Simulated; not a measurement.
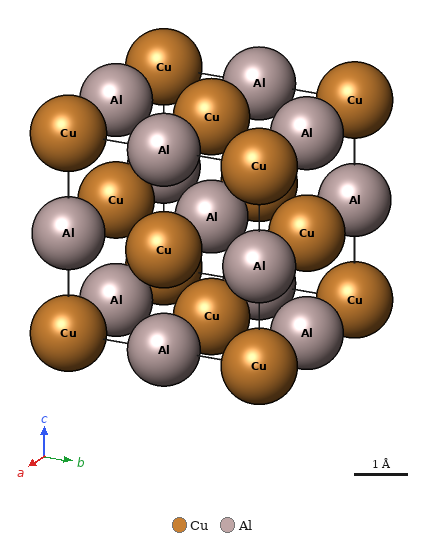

Fig. 1: The structure as given in the input (spheres-only view of the cell 4 times as large as that of the calculation, set on its symmetry axes, seen at an oblique angle).

## Single-point calculation, with input and output: AlCu

- system: AlCu (Fm-3m, 2 atoms in the cell)
- method: DFT, r2SCAN, plane waves, PAW

### The input
```yaml
crystal:
  lattice:
    - [0.0, 2.0463573376, 2.0463573376]
    - [2.0463573376, 0.0, 2.0463573376]
    - [2.0463573376, 2.0463573376, 0.0]
  atoms:
    - { symbol: Cu, position: [0.0, 0.0, 0.0] }
    - { symbol: Al, position: [0.5, 0.5, 0.5] }
kpoints:
  mp_grid: { grid: [13, 13, 13] }
  band_path:
    path:
      - [0.0, 0.0, 0.0]
      - [0.5, 0.0, 0.5]
      - [0.625, 0.25, 0.625]
      - [0.375, 0.375, 0.75]
      - [0.0, 0.0, 0.0]
      - [0.5, 0.5, 0.5]
      - [0.5, 0.25, 0.75]
      - [0.5, 0.0, 0.5]
    npoints: 8
scf:
  occupations: { method: fermi_dirac, width: 0.3 }
  n_extra_bands: 0
  max_iter: 60
hamiltonian:
  xc: r2scan
  pseudopotentials: { kind: paw }
output:
  forces: true
  stress: true
  eigenvalues: true
  populations: true
```

Hardware: 1 thread of Arm Neoverse V2, 112 GiB of memory available, shared host.

Launch command:
```bash
dft run input.yaml --threads 1 --pin off --max-ram 2048MiB --backend cpu --events-out ev --progress --plain --runs-dir out
```

### Log
```
Error: inconsistent input (scf.n_extra_bands, scf.occupations.method): n_bands = 11 leaves no empty band above the 11 bands per channel that the deck's 22 electrons occupy, and the occupations search for the Fermi level (a smearing at a finite width, or tetrahedra): a level found among occupied bands alone can fill a metal as an insulator; raise scf.n_extra_bands until at least 12 bands are solved (omitted, it auto-derives to 16) (see scf.n_extra_bands in the input reference)
```

### What the run reported

```json
{"quantity": "outcome", "value": "refused by the program"}
{"quantity": "space group (tolerance 0.01 Å)", "value": "Fm-3m (225)"}
```

### What went wrong

The input was spoiled on purpose: too few bands (`scf.n_extra_bands` and `scf.occupations`). Smearing needs empty bands above the Fermi level. The program refused the input: “inconsistent input (scf.n_extra_bands, scf.occupations.method): n_bands = 11 leaves no empty band above the 11 bands per channel that the deck's 22 electrons occupy, and the occupations search for the Fermi level (a smearing at a finite width, or tetrahedra): a level found among occupied bands alone can fill a metal as an insulator …”

Timing: the run behind this (2 atoms in its input) lasted 0.16 s of wall time on one thread of Arm Neoverse V2. The machine was shared with other jobs. The program was a development build.
